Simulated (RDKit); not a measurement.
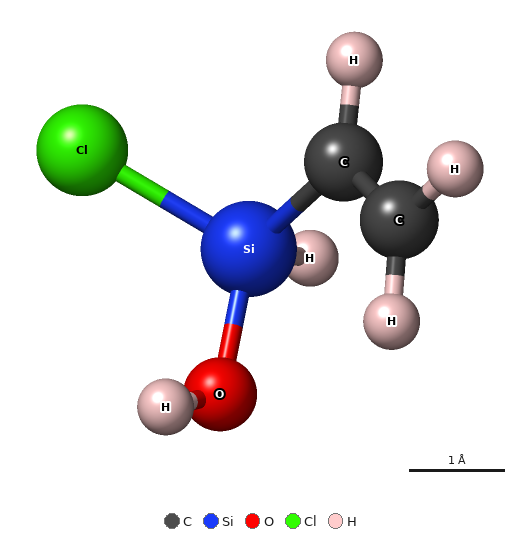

The input geometry (ball-and-stick view, seen at a tilt).

# C$_{2}$H$_{5}$ClOSi: geometry relaxation

C$_{2}$H$_{5}$ClOSi, SMILES C=C[SiH](O)Cl, computed with MMFF94 (RDKit 2026.09.1).

The geometry comes from this level: PBE0-D4/def2-TZVP.

Input (job.py):
```python
import json
import numpy as np
from rdkit import Chem
from rdkit.Chem import AllChem
from rdkit.Chem import rdDetermineBonds

mol = Chem.MolFromXYZFile("mol.xyz")
rdDetermineBonds.DetermineBonds(mol, charge=0)
print("perceived SMILES:", Chem.MolToSmiles(Chem.RemoveHs(mol)))
symbols = [a.GetSymbol() for a in mol.GetAtoms()]
start = mol.GetConformer().GetPositions().copy()

props = AllChem.MMFFGetMoleculeProperties(mol, mmffVariant="MMFF94")
ff = AllChem.MMFFGetMoleculeForceField(mol, props)
e0 = ff.CalcEnergy()
print(f"start   E = {e0:.5f} kcal/mol")
path, flag, n = [], 1, 0
while flag and n < 2000:
    flag = ff.Minimize(maxIts=20, forceTol=0.0001)
    n += 20
    path.append((n, ff.CalcEnergy(), mol.GetConformer().GetPositions().tolist()))
    print(f"{n:5d}   E = {path[-1][1]:.5f} kcal/mol")
print("converged" if flag == 0 else "iteration limit reached")
final = mol.GetConformer().GetPositions()
for a, p in zip(symbols, final):
    print(f"{a:<2} {p[0]:11.5f} {p[1]:11.5f} {p[2]:11.5f}")
print(f"energy gained {e0 - path[-1][1]:.4f} kcal/mol")
json.dump(dict(symbols=symbols, start=start.tolist(), start_energy=e0, energy=path[-1][1], final=final.tolist(), path=path, success=flag == 0), open("results.json", "w"))
```

File mol.xyz:
```
10

C     -1.605100     0.303400     0.287900
C     -0.485900    -0.171300     0.828800
Si     1.034800    -0.487500    -0.173100
O      0.922100     0.150900    -1.674300
Cl     2.622600     0.338500     0.851900
H     -2.499800     0.487200     0.875900
H     -1.674800     0.525000    -0.773400
H     -0.467600    -0.382300     1.896400
H      1.330500    -1.921200    -0.361800
H      0.906200     1.106200    -1.755000
```

Machine: 1 thread of Arm Neoverse V2, 24 GiB of memory available, shared host.

Launch command:
```bash
python job.py
```

The program's output:
```
perceived SMILES: C=C[Si@@H](O)Cl
start   E = -11.64266 kcal/mol
   20   E = -14.60872 kcal/mol
   40   E = -14.63548 kcal/mol
   60   E = -14.63801 kcal/mol
   80   E = -14.63824 kcal/mol
  100   E = -14.63826 kcal/mol
  120   E = -14.63826 kcal/mol
  140   E = -14.63826 kcal/mol
  160   E = -14.63826 kcal/mol
converged
C     -1.65119     0.31751     0.31401
C     -0.49424    -0.18877     0.76334
Si     1.00277    -0.54485    -0.21748
O      0.97230     0.14756    -1.71997
Cl     2.46741     0.46539     0.78366
H     -2.48102     0.48818     0.99475
H     -1.81106     0.57252    -0.73092
H     -0.39380    -0.42885     1.81681
H      1.34010    -1.98354    -0.28102
H      1.13172     1.10374    -1.71988
energy gained 2.9956 kcal/mol
```

Trajectory as extended XYZ (Å, eV, eV/Å), 8 frames, from step=20 to step=160:
```
10
Properties=species:S:1:pos:R:3 step=20 energy=-0.63349
C    -1.6423    0.3142    0.3005
C    -0.4841   -0.1787    0.7625
Si    1.0126   -0.5499   -0.2157
O     0.9954    0.1538   -1.7129
Cl    2.4868    0.4334    0.7973
H    -2.4706    0.4957    0.9805
H    -1.8013    0.5511   -0.7492
H    -0.3845   -0.3990    1.8207
H     1.3246   -1.9951   -0.2847
H     1.0465    1.1234   -1.6957
10
Properties=species:S:1:pos:R:3 step=40 energy=-0.63465
C    -1.6513    0.3133    0.3102
C    -0.4907   -0.1826    0.7631
Si    1.0048   -0.5460   -0.2179
O     0.9803    0.1528   -1.7173
Cl    2.4760    0.4479    0.7904
H    -2.4799    0.4906    0.9908
H    -1.8153    0.5527   -0.7376
H    -0.3857   -0.4071    1.8195
H     1.3316   -1.9869   -0.2879
H     1.1133    1.1142   -1.7100
10
Properties=species:S:1:pos:R:3 step=60 energy=-0.63476
C    -1.6532    0.3130    0.3128
C    -0.4929   -0.1840    0.7639
Si    1.0022   -0.5443   -0.2183
O     0.9744    0.1532   -1.7185
Cl    2.4723    0.4552    0.7856
H    -2.4816    0.4874    0.9943
H    -1.8172    0.5568   -0.7342
H    -0.3883   -0.4130    1.8195
H     1.3322   -1.9845   -0.2868
H     1.1352    1.1092   -1.7150
10
Properties=species:S:1:pos:R:3 step=80 energy=-0.63477
C    -1.6517    0.3168    0.3140
C    -0.4941   -0.1880    0.7634
Si    1.0026   -0.5447   -0.2177
O     0.9727    0.1485   -1.7198
Cl    2.4680    0.4639    0.7839
H    -2.4813    0.4881    0.9949
H    -1.8122    0.5699   -0.7313
H    -0.3931   -0.4264    1.8172
H     1.3390   -1.9836   -0.2821
H     1.1329    1.1045   -1.7192
10
Properties=species:S:1:pos:R:3 step=100 energy=-0.63477
C    -1.6514    0.3170    0.3139
C    -0.4941   -0.1882    0.7634
Si    1.0027   -0.5448   -0.2176
O     0.9726    0.1482   -1.7198
Cl    2.4680    0.4642    0.7839
H    -2.4811    0.4881    0.9947
H    -1.8117    0.5707   -0.7313
H    -0.3932   -0.4270    1.8171
H     1.3392   -1.9837   -0.2817
H     1.1321    1.1044   -1.7193
10
Properties=species:S:1:pos:R:3 step=120 energy=-0.63477
C    -1.6513    0.3175    0.3140
C    -0.4943   -0.1887    0.7633
Si    1.0027   -0.5448   -0.2175
O     0.9723    0.1476   -1.7200
Cl    2.4674    0.4653    0.7836
H    -2.4811    0.4881    0.9948
H    -1.8112    0.5724   -0.7309
H    -0.3938   -0.4288    1.8168
H     1.3401   -1.9835   -0.2811
H     1.1320    1.1037   -1.7199
10
Properties=species:S:1:pos:R:3 step=140 energy=-0.63477
C    -1.6512    0.3175    0.3140
C    -0.4942   -0.1888    0.7633
Si    1.0028   -0.5448   -0.2175
O     0.9723    0.1476   -1.7200
Cl    2.4674    0.4654    0.7837
H    -2.4810    0.4882    0.9948
H    -1.8111    0.5725   -0.7309
H    -0.3938   -0.4289    1.8168
H     1.3401   -1.9835   -0.2810
H     1.1317    1.1037   -1.7199
10
Properties=species:S:1:pos:R:3 step=160 energy=-0.63477
C    -1.6512    0.3175    0.3140
C    -0.4942   -0.1888    0.7633
Si    1.0028   -0.5448   -0.2175
O     0.9723    0.1476   -1.7200
Cl    2.4674    0.4654    0.7837
H    -2.4810    0.4882    0.9948
H    -1.8111    0.5725   -0.7309
H    -0.3938   -0.4289    1.8168
H     1.3401   -1.9835   -0.2810
H     1.1317    1.1037   -1.7199
```

Key numbers:

```csv
quantity,value
outcome,converged
total energy,−0.023328 hartree
peak memory,0.075 GiB
```

Timing: the RDKit run behind this (10 atoms in its input) took 0.16 s on one thread of Arm Neoverse V2. The machine was shared with other jobs.
